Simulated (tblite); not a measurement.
# Geometry relaxation, with input and output: CClFGeN

System: CClFGeN, multiplicity 2, SMILES N#[C][Ge]([F])[Cl].
Method: GFN1-xTB, U-SCC (tblite 0.8.0).

The geometry comes from this level: PBE0-D4/def2-TZVP.

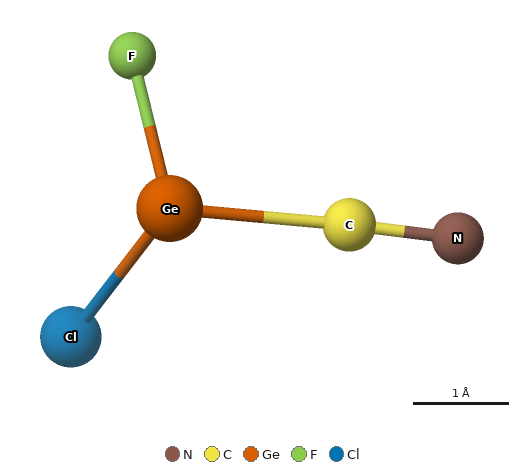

The starting structure (ball-and-stick view, seen at a tilt). Sticks mark near contacts.

### Summary

| quantity | value |
| --- | --- |
| outcome | converged |
| total energy | −16.355764 hartree |
| basis functions | 30 |
| largest force | 0.001 eV/Å |
| dipole moment | 3.35 D |
| hardware | 1 thread of Intel Xeon @ 2.50GHz (Skylake/Cascade Lake), 189 GiB of memory available, shared host |
| wall time | 2.4 s |
| peak memory | 0.084 GiB |

### Input file (script.py)
```python
"""GFN1-xTB geometry optimisation"""
import json
import numpy as np
from tblite.interface import Calculator
from tblite.interface import symbols_to_numbers
from scipy.optimize import minimize

symbols = list(map(str, np.loadtxt("geom.xyz", skiprows=2, usecols=0, dtype=str, ndmin=1)))
numbers = np.array(symbols_to_numbers(symbols))
positions = np.loadtxt("geom.xyz", skiprows=2, usecols=(1, 2, 3), ndmin=2) / 0.529177210903

calculator = Calculator("GFN1-xTB", numbers, positions, charge=0, uhf=1)
calculator.set("verbosity", 0)
calculator.set("accuracy", 0.01)
calculator.add("spin-polarization", 1.0)
last, frames, energies, grads = [None], [], [], []

def fun(x):
    calculator.update(x.reshape(-1, 3))
    last[0] = calculator.singlepoint(last[0])
    return float(last[0].get('energy')), last[0].get('gradient').ravel()

def show(x):
    e, g = fun(x)
    frames.append(x.reshape(-1, 3).tolist())
    energies.append(e)
    grads.append(g.reshape(-1, 3).tolist())
    print(f"{len(energies) - 1:4d} {e:16.9f} {np.abs(g).max():12.3e} {np.linalg.norm(g):12.3e}")

print("step      energy/Eh       max grad     grad norm")
show(positions.ravel())
opt = minimize(fun, positions.ravel(), jac=True, method="BFGS", callback=show, options={"gtol": 3e-05, "maxiter": 500})
print("converged:", opt.success, "-", opt.message)
fun(opt.x)
res = last[0]
final = opt.x.reshape(-1, 3)
print("final geometry (angstrom)")
for s, p in zip(symbols, final * 0.529177210903):
    print(f"{s:<2} {p[0]:12.6f} {p[1]:12.6f} {p[2]:12.6f}")
print(f"E(total): {res.get('energy') * 627.5095:.8f} kcal/mol")
eps = np.atleast_2d(res.get("orbital-energies")) * 27.211386
occ = np.atleast_2d(res.get("orbital-occupations"))
filled = occ.sum(axis=0) if eps.shape[0] == 1 else occ[0]
homo = np.nonzero(filled > 0.5)[0].max()
print("  MO   occupation   energy/eV")
for i in range(max(0, homo - 4), min(eps.shape[1], homo + 5)):
    print(f"{i + 1:4d} {filled[i]:10.4f} {eps[0, i]:12.4f}")
mu = res.get("dipole") * 2.541746
print(f"dipole: {np.linalg.norm(mu):.4f} D, components " + " ".join(f"{c:.4f}" for c in mu))
q = res.get("charges")
print("Charges:", " ".join(f"{s}{i + 1}={c:+.4f}" for i, (s, c) in enumerate(zip(symbols, q))))
out = {k: np.asarray(res.get(k)).tolist() for k in ("energy", "gradient", "charges", "dipole", "orbital-energies", "orbital-occupations")}
out.update(symbols=symbols, positions=(positions * 0.529177210903).tolist(), final=final.tolist(), frames=frames, step_energies=energies, grads=grads, success=bool(opt.success))
json.dump(out, open("results.json", "w"))
```

### File geom.xyz
```
5

N      1.169800    -1.332900     1.557000
C      0.647700    -0.755000     0.707300
Ge    -0.063200     0.127200    -0.853400
F     -1.722100    -0.343000    -0.913400
Cl     0.017500     2.230100    -0.539000
```

Run as:
```bash
python script.py
```

### The program's output
```
step      energy/Eh       max grad     grad norm
   0    -16.354168071    1.479e-02    1.941e-02
   1    -16.354497836    1.139e-02    1.579e-02
   2    -16.354966789    6.013e-03    1.289e-02
   3    -16.355207609    6.281e-03    1.309e-02
   4    -16.355290011    5.031e-03    8.062e-03
   5    -16.355425152    4.319e-03    9.686e-03
   6    -16.355607147    6.979e-03    1.183e-02
   7    -16.355672141    4.681e-03    7.148e-03
   8    -16.355698430    1.890e-03    3.295e-03
   9    -16.355715029    1.734e-03    3.423e-03
  10    -16.355724637    1.824e-03    3.319e-03
  11    -16.355732164    1.206e-03    2.251e-03
  12    -16.355739363    1.295e-03    2.222e-03
  13    -16.355748521    2.094e-03    3.342e-03
  14    -16.355756909    1.850e-03    3.193e-03
  15    -16.355760760    7.822e-04    1.535e-03
  16    -16.355761669    2.393e-04    4.518e-04
  17    -16.355761906    1.950e-04    3.848e-04
  18    -16.355762051    2.109e-04    3.755e-04
  19    -16.355762152    1.183e-04    2.521e-04
  20    -16.355762227    1.055e-04    2.230e-04
  21    -16.355762338    1.745e-04    3.781e-04
  22    -16.355762512    2.464e-04    5.581e-04
  23    -16.355762758    2.817e-04    5.899e-04
  24    -16.355762907    1.757e-04    3.563e-04
  25    -16.355762975    7.969e-05    1.614e-04
  26    -16.355763019    1.120e-04    2.186e-04
  27    -16.355763091    1.802e-04    3.735e-04
  28    -16.355763210    2.654e-04    5.251e-04
  29    -16.355763394    3.087e-04    6.050e-04
  30    -16.355763571    2.287e-04    4.550e-04
  31    -16.355763630    9.219e-05    1.961e-04
  32    -16.355763644    1.873e-05    2.898e-05
converged: True - Optimization terminated successfully.
final geometry (angstrom)
N      1.176075    -1.337882     1.550509
C      0.621533    -0.760986     0.720389
Ge     0.001905     0.101119    -0.879323
F     -1.708626    -0.281319    -0.885765
Cl    -0.041188     2.205468    -0.547309
E(total): -10263.39706617 kcal/mol
  MO   occupation   energy/eV
  10     1.0000     -13.8838
  11     1.0000     -13.4907
  12     1.0000     -13.3087
  13     1.0000     -13.0594
  14     1.0000     -10.9103
  15     0.0000      -7.3617
  16     0.0000      -7.1800
  17     0.0000      -5.0041
  18     0.0000      -4.1873
dipole: 3.3546 D, components 1.3849 0.5153 -3.0116
Charges: N1=-0.2468 C2=+0.1487 Ge3=+0.4870 F4=-0.3301 Cl5=-0.0588
```

### Trajectory as extended XYZ (Å, eV, eV/Å), 33 frames, from step=0 to step=32
```
5
Properties=species:S:1:pos:R:3:forces:R:3 step=0 energy=-445.01958
N     1.1698   -1.3329    1.5570    0.0839  -0.0236  -0.0466
C     0.6477   -0.7550    0.7073   -0.2774   0.1061   0.0373
Ge   -0.0632    0.1272   -0.8534    0.7607  -0.2392  -0.2121
F    -1.7221   -0.3430   -0.9134   -0.3662   0.1075   0.1489
Cl    0.0175    2.2301   -0.5390   -0.2009   0.0492   0.0725
5
Properties=species:S:1:pos:R:3:forces:R:3 step=1 energy=-445.02856
N     1.1707   -1.3331    1.5565   -0.0163   0.0807  -0.1914
C     0.6449   -0.7539    0.7077   -0.1489  -0.0200   0.2054
Ge   -0.0554    0.1247   -0.8556    0.5858  -0.1873  -0.2102
F    -1.7259   -0.3419   -0.9119   -0.2333   0.1292   0.1386
Cl    0.0154    2.2306   -0.5383   -0.1874  -0.0026   0.0576
5
Properties=species:S:1:pos:R:3:forces:R:3 step=2 energy=-445.04132
N     1.1710   -1.3318    1.5525    0.1897  -0.1602   0.1876
C     0.6400   -0.7535    0.7119   -0.3092   0.1957  -0.1692
Ge   -0.0386    0.1194   -0.8612    0.2630  -0.0992  -0.1599
F    -1.7330   -0.3386   -0.9081    0.0137   0.1639   0.1142
Cl    0.0104    2.2309   -0.5366   -0.1572  -0.1001   0.0273
5
Properties=species:S:1:pos:R:3:forces:R:3 step=3 energy=-445.04787
N     1.1741   -1.3327    1.5511   -0.1395   0.1770  -0.2731
C     0.6302   -0.7503    0.7139    0.0895  -0.1889   0.3230
Ge   -0.0179    0.1125   -0.8696   -0.0932   0.0266  -0.1108
F    -1.7393   -0.3324   -0.9024    0.2573   0.1837   0.0733
Cl    0.0026    2.2292   -0.5346   -0.1142  -0.1984  -0.0125
5
Properties=species:S:1:pos:R:3:forces:R:3 step=4 energy=-445.05011
N     1.1740   -1.3320    1.5495    0.0078   0.0147  -0.0299
C     0.6289   -0.7508    0.7160   -0.0562  -0.0189   0.0512
Ge   -0.0155    0.1117   -0.8718   -0.1033   0.0124  -0.0704
F    -1.7381   -0.3298   -0.9009    0.2587   0.1774   0.0646
Cl    0.0004    2.2272   -0.5344   -0.1070  -0.1857  -0.0155
5
Properties=species:S:1:pos:R:3:forces:R:3 step=5 energy=-445.05379
N     1.1745   -1.3312    1.5474    0.1228  -0.1143   0.1693
C     0.6253   -0.7510    0.7190   -0.1652   0.1203  -0.1944
Ge   -0.0123    0.1102   -0.8761   -0.0864  -0.0240  -0.0025
F    -1.7331   -0.3234   -0.8976    0.2221   0.1556   0.0461
Cl   -0.0046    2.2218   -0.5342   -0.0932  -0.1376  -0.0185
5
Properties=species:S:1:pos:R:3:forces:R:3 step=6 energy=-445.05874
N     1.1762   -1.3304    1.5443    0.1637  -0.1678   0.2677
C     0.6172   -0.7508    0.7231   -0.1850   0.1810  -0.3589
Ge   -0.0070    0.1068   -0.8841   -0.0287  -0.0846   0.1043
F    -1.7215   -0.3095   -0.8908    0.1139   0.1010   0.0091
Cl   -0.0152    2.2102   -0.5341   -0.0639  -0.0297  -0.0222
5
Properties=species:S:1:pos:R:3:forces:R:3 step=7 energy=-445.06051
N     1.1773   -1.3301    1.5432    0.0710  -0.0766   0.1459
C     0.6124   -0.7505    0.7239   -0.0715   0.0795  -0.2407
Ge   -0.0045    0.1041   -0.8872    0.0151  -0.0928   0.1281
F    -1.7139   -0.3008   -0.8871    0.0308   0.0624  -0.0100
Cl   -0.0217    2.2037   -0.5343   -0.0455   0.0274  -0.0233
5
Properties=species:S:1:pos:R:3:forces:R:3 step=8 energy=-445.06123
N     1.1776   -1.3299    1.5431   -0.0123   0.0083   0.0232
C     0.6110   -0.7505    0.7228    0.0270  -0.0234  -0.0832
Ge   -0.0038    0.1022   -0.8867    0.0306  -0.0635   0.0972
F    -1.7108   -0.2971   -0.8860   -0.0081   0.0439  -0.0140
Cl   -0.0244    2.2017   -0.5347   -0.0372   0.0348  -0.0232
5
Properties=species:S:1:pos:R:3:forces:R:3 step=9 energy=-445.06168
N     1.1774   -1.3295    1.5434   -0.0546   0.0523  -0.0463
C     0.6112   -0.7511    0.7210    0.0834  -0.0891   0.0384
Ge   -0.0033    0.1004   -0.8847    0.0286  -0.0168   0.0426
F    -1.7095   -0.2949   -0.8859   -0.0257   0.0327  -0.0122
Cl   -0.0261    2.2015   -0.5353   -0.0317   0.0210  -0.0225
5
Properties=species:S:1:pos:R:3:forces:R:3 step=10 energy=-445.06194
N     1.1769   -1.3292    1.5437   -0.0440   0.0418  -0.0382
C     0.6120   -0.7521    0.7196    0.0818  -0.0938   0.0712
Ge   -0.0027    0.0991   -0.8828    0.0169   0.0202  -0.0027
F    -1.7092   -0.2933   -0.8860   -0.0273   0.0264  -0.0092
Cl   -0.0273    2.2018   -0.5360   -0.0273   0.0053  -0.0211
5
Properties=species:S:1:pos:R:3:forces:R:3 step=11 energy=-445.06214
N     1.1766   -1.3289    1.5442   -0.0063   0.0031   0.0115
C     0.6131   -0.7536    0.7187    0.0482  -0.0620   0.0473
Ge   -0.0019    0.0983   -0.8814    0.0029   0.0423  -0.0335
F    -1.7093   -0.2915   -0.8862   -0.0221   0.0216  -0.0065
Cl   -0.0289    2.2021   -0.5368   -0.0227  -0.0049  -0.0188
5
Properties=species:S:1:pos:R:3:forces:R:3 step=12 energy=-445.06234
N     1.1764   -1.3288    1.5452    0.0341  -0.0391   0.0666
C     0.6145   -0.7557    0.7181    0.0063  -0.0175   0.0004
Ge   -0.0009    0.0980   -0.8806   -0.0089   0.0466  -0.0472
F    -1.7095   -0.2893   -0.8864   -0.0139   0.0171  -0.0046
Cl   -0.0308    2.2021   -0.5379   -0.0177  -0.0070  -0.0152
5
Properties=species:S:1:pos:R:3:forces:R:3 step=13 energy=-445.06259
N     1.1765   -1.3290    1.5472    0.0654  -0.0726   0.1076
C     0.6166   -0.7588    0.7176   -0.0335   0.0292  -0.0485
Ge    0.0003    0.0983   -0.8802   -0.0182   0.0340  -0.0475
F    -1.7100   -0.2861   -0.8867   -0.0029   0.0111  -0.0026
Cl   -0.0336    2.2020   -0.5394   -0.0108  -0.0017  -0.0091
5
Properties=species:S:1:pos:R:3:forces:R:3 step=14 energy=-445.06282
N     1.1769   -1.3297    1.5500    0.0608  -0.0694   0.0951
C     0.6188   -0.7622    0.7173   -0.0435   0.0481  -0.0596
Ge    0.0011    0.0990   -0.8805   -0.0192   0.0079  -0.0324
F    -1.7104   -0.2826   -0.8870    0.0062   0.0048  -0.0009
Cl   -0.0368    2.2019   -0.5413   -0.0042   0.0087  -0.0023
5
Properties=species:S:1:pos:R:3:forces:R:3 step=15 energy=-445.06292
N     1.1774   -1.3304    1.5518    0.0263  -0.0347   0.0402
C     0.6200   -0.7640    0.7172   -0.0203   0.0296  -0.0271
Ge    0.0011    0.0996   -0.8811   -0.0117  -0.0107  -0.0137
F    -1.7107   -0.2809   -0.8872    0.0073   0.0017  -0.0002
Cl   -0.0382    2.2020   -0.5422   -0.0015   0.0141   0.0008
5
Properties=species:S:1:pos:R:3:forces:R:3 step=16 energy=-445.06295
N     1.1776   -1.3308    1.5522    0.0020  -0.0097   0.0035
C     0.6201   -0.7640    0.7173    0.0006   0.0088   0.0007
Ge    0.0008    0.0997   -0.8815   -0.0050  -0.0123  -0.0039
F    -1.7106   -0.2808   -0.8873    0.0042   0.0014  -0.0003
Cl   -0.0383    2.2022   -0.5422   -0.0018   0.0117   0.0001
5
Properties=species:S:1:pos:R:3:forces:R:3 step=17 energy=-445.06295
N     1.1777   -1.3309    1.5522   -0.0059  -0.0012  -0.0080
C     0.6201   -0.7637    0.7174    0.0079   0.0006   0.0100
Ge    0.0006    0.0996   -0.8817   -0.0015  -0.0079  -0.0004
F    -1.7105   -0.2810   -0.8873    0.0017   0.0013  -0.0004
Cl   -0.0382    2.2024   -0.5422   -0.0022   0.0072  -0.0012
5
Properties=species:S:1:pos:R:3:forces:R:3 step=18 energy=-445.06296
N     1.1777   -1.3311    1.5522   -0.0073   0.0007  -0.0099
C     0.6201   -0.7635    0.7176    0.0088  -0.0015   0.0109
Ge    0.0005    0.0994   -0.8817    0.0009  -0.0021   0.0017
F    -1.7105   -0.2811   -0.8873   -0.0002   0.0009  -0.0003
Cl   -0.0381    2.2027   -0.5422   -0.0022   0.0020  -0.0024
5
Properties=species:S:1:pos:R:3:forces:R:3 step=19 energy=-445.06296
N     1.1776   -1.3313    1.5522   -0.0046  -0.0016  -0.0059
C     0.6203   -0.7634    0.7177    0.0054   0.0009   0.0061
Ge    0.0005    0.0992   -0.8818    0.0021   0.0028   0.0030
F    -1.7104   -0.2809   -0.8873   -0.0011   0.0002   0.0000
Cl   -0.0382    2.2029   -0.5422   -0.0019  -0.0024  -0.0031
5
Properties=species:S:1:pos:R:3:forces:R:3 step=20 energy=-445.06296
N     1.1776   -1.3315    1.5522   -0.0008  -0.0051  -0.0006
C     0.6205   -0.7634    0.7178    0.0011   0.0045   0.0002
Ge    0.0005    0.0991   -0.8817    0.0023   0.0054   0.0036
F    -1.7104   -0.2808   -0.8874   -0.0011  -0.0003   0.0002
Cl   -0.0384    2.2029   -0.5424   -0.0015  -0.0045  -0.0034
5
Properties=species:S:1:pos:R:3:forces:R:3 step=21 energy=-445.06297
N     1.1775   -1.3318    1.5522    0.0036  -0.0090   0.0058
C     0.6208   -0.7633    0.7179   -0.0043   0.0085  -0.0067
Ge    0.0006    0.0991   -0.8816    0.0022   0.0071   0.0038
F    -1.7104   -0.2806   -0.8874   -0.0006  -0.0010   0.0006
Cl   -0.0387    2.2030   -0.5426   -0.0010  -0.0056  -0.0035
5
Properties=species:S:1:pos:R:3:forces:R:3 step=22 energy=-445.06297
N     1.1773   -1.3325    1.5521    0.0077  -0.0120   0.0113
C     0.6213   -0.7629    0.7182   -0.0094   0.0113  -0.0127
Ge    0.0007    0.0991   -0.8814    0.0017   0.0077   0.0036
F    -1.7104   -0.2804   -0.8874    0.0004  -0.0018   0.0012
Cl   -0.0391    2.2031   -0.5430   -0.0004  -0.0052  -0.0034
5
Properties=species:S:1:pos:R:3:forces:R:3 step=23 energy=-445.06298
N     1.1770   -1.3336    1.5519    0.0092  -0.0116   0.0128
C     0.6219   -0.7622    0.7187   -0.0123   0.0099  -0.0145
Ge    0.0008    0.0992   -0.8811    0.0010   0.0063   0.0027
F    -1.7104   -0.2802   -0.8874    0.0020  -0.0025   0.0021
Cl   -0.0396    2.2031   -0.5436    0.0001  -0.0021  -0.0031
5
Properties=species:S:1:pos:R:3:forces:R:3 step=24 energy=-445.06298
N     1.1768   -1.3343    1.5517    0.0055  -0.0066   0.0071
C     0.6221   -0.7615    0.7190   -0.0090   0.0037  -0.0083
Ge    0.0009    0.0994   -0.8809    0.0007   0.0037   0.0015
F    -1.7104   -0.2802   -0.8874    0.0029  -0.0024   0.0025
Cl   -0.0398    2.2031   -0.5440   -0.0001   0.0017  -0.0027
5
Properties=species:S:1:pos:R:3:forces:R:3 step=25 energy=-445.06298
N     1.1767   -1.3346    1.5516    0.0008  -0.0014   0.0001
C     0.6221   -0.7613    0.7191   -0.0039  -0.0023  -0.0008
Ge    0.0009    0.0995   -0.8807    0.0007   0.0016   0.0008
F    -1.7103   -0.2804   -0.8873    0.0028  -0.0020   0.0024
Cl   -0.0398    2.2031   -0.5442   -0.0004   0.0041  -0.0025
5
Properties=species:S:1:pos:R:3:forces:R:3 step=26 energy=-445.06299
N     1.1767   -1.3347    1.5515   -0.0024   0.0019  -0.0045
C     0.6220   -0.7612    0.7192   -0.0002  -0.0058   0.0042
Ge    0.0009    0.0997   -0.8807    0.0008   0.0005   0.0004
F    -1.7102   -0.2806   -0.8872    0.0025  -0.0016   0.0022
Cl   -0.0397    2.2032   -0.5442   -0.0007   0.0050  -0.0024
5
Properties=species:S:1:pos:R:3:forces:R:3 step=27 energy=-445.06299
N     1.1767   -1.3348    1.5514   -0.0057   0.0051  -0.0091
C     0.6218   -0.7611    0.7192    0.0038  -0.0090   0.0093
Ge    0.0010    0.0998   -0.8806    0.0009  -0.0005   0.0001
F    -1.7101   -0.2807   -0.8871    0.0020  -0.0011   0.0019
Cl   -0.0397    2.2033   -0.5444   -0.0010   0.0055  -0.0021
5
Properties=species:S:1:pos:R:3:forces:R:3 step=28 energy=-445.06299
N     1.1767   -1.3352    1.5512   -0.0087   0.0080  -0.0131
C     0.6216   -0.7611    0.7193    0.0076  -0.0115   0.0137
Ge    0.0011    0.1001   -0.8804    0.0010  -0.0014  -0.0003
F    -1.7099   -0.2810   -0.8869    0.0013  -0.0005   0.0015
Cl   -0.0398    2.2036   -0.5447   -0.0012   0.0054  -0.0017
5
Properties=species:S:1:pos:R:3:forces:R:3 step=29 energy=-445.06300
N     1.1765   -1.3360    1.5509   -0.0105   0.0097  -0.0151
C     0.6213   -0.7611    0.7196    0.0104  -0.0121   0.0159
Ge    0.0013    0.1005   -0.8801    0.0010  -0.0021  -0.0007
F    -1.7094   -0.2813   -0.8865    0.0003   0.0001   0.0009
Cl   -0.0401    2.2042   -0.5455   -0.0012   0.0044  -0.0010
5
Properties=species:S:1:pos:R:3:forces:R:3 step=30 energy=-445.06300
N     1.1763   -1.3372    1.5506   -0.0084   0.0075  -0.0111
C     0.6212   -0.7610    0.7201    0.0090  -0.0083   0.0118
Ge    0.0017    0.1010   -0.8796    0.0006  -0.0018  -0.0009
F    -1.7088   -0.2815   -0.8859   -0.0004   0.0005   0.0003
Cl   -0.0407    2.2051   -0.5467   -0.0008   0.0020  -0.0001
5
Properties=species:S:1:pos:R:3:forces:R:3 step=31 energy=-445.06300
N     1.1761   -1.3378    1.5505   -0.0040   0.0033  -0.0046
C     0.6214   -0.7610    0.7203    0.0043  -0.0032   0.0047
Ge    0.0019    0.1012   -0.8793    0.0003  -0.0008  -0.0007
F    -1.7086   -0.2814   -0.8858   -0.0003   0.0002   0.0003
Cl   -0.0411    2.2054   -0.5472   -0.0003   0.0005   0.0002
5
Properties=species:S:1:pos:R:3:forces:R:3 step=32 energy=-445.06300
N     1.1761   -1.3379    1.5505   -0.0010   0.0003  -0.0002
C     0.6215   -0.7610    0.7204    0.0008  -0.0001  -0.0001
Ge    0.0019    0.1011   -0.8793    0.0001   0.0000  -0.0004
F    -1.7086   -0.2813   -0.8858    0.0001  -0.0001   0.0005
Cl   -0.0412    2.2055   -0.5473   -0.0001  -0.0001   0.0002
```

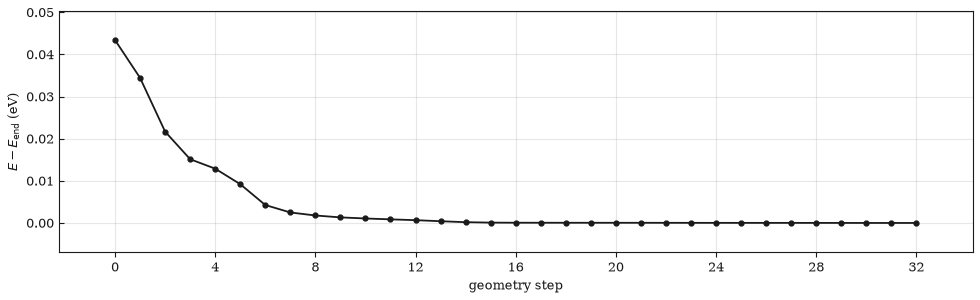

Progress of the relaxation, step by step (steps are counted from 0).

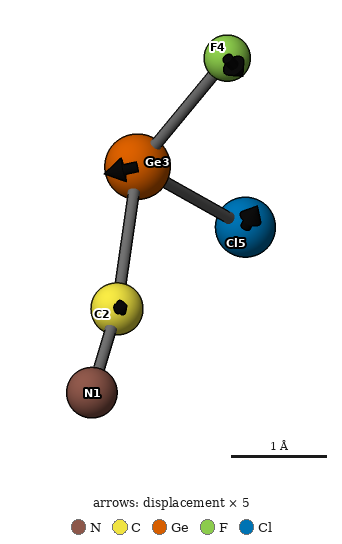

The starting structure with the displacements as black arrows, magnified 5 times (ball-and-stick view, seen at an oblique angle). The two geometries are laid on each other by the best rigid fit. The energy falls by 0.043 eV in 32 geometry steps. The largest force component goes from 0.76 to 0.00096 eV/Å. Ge3 moves most after the best rigid fit: 0.075 Å. By element the largest moves are Ge 0.075 Å, F 0.069 Å, Cl 0.064 Å, C 0.030 Å, N 0.010 Å. Among the contacts that change: Ge3–F4 1.725 → 1.753 Å, C2–Ge3 1.929 → 1.920 Å. Among the angles that change: F4–Ge3–Cl5 108.1° → 101.3°, N1–C2–Ge3 173.2° → 168.5°, C2–Ge3–F4 104.9° → 102.7°. (Atoms are counted from 1 in the order of the input.)

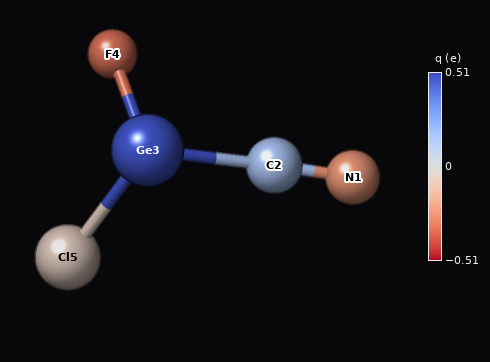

Mulliken charges, as the colour of each atom (ball-and-stick view, seen on its broad side; atoms are numbered from 1 in the order of the input). By element: N −0.25, C +0.15, Ge +0.49, F −0.33 and Cl −0.06 e.
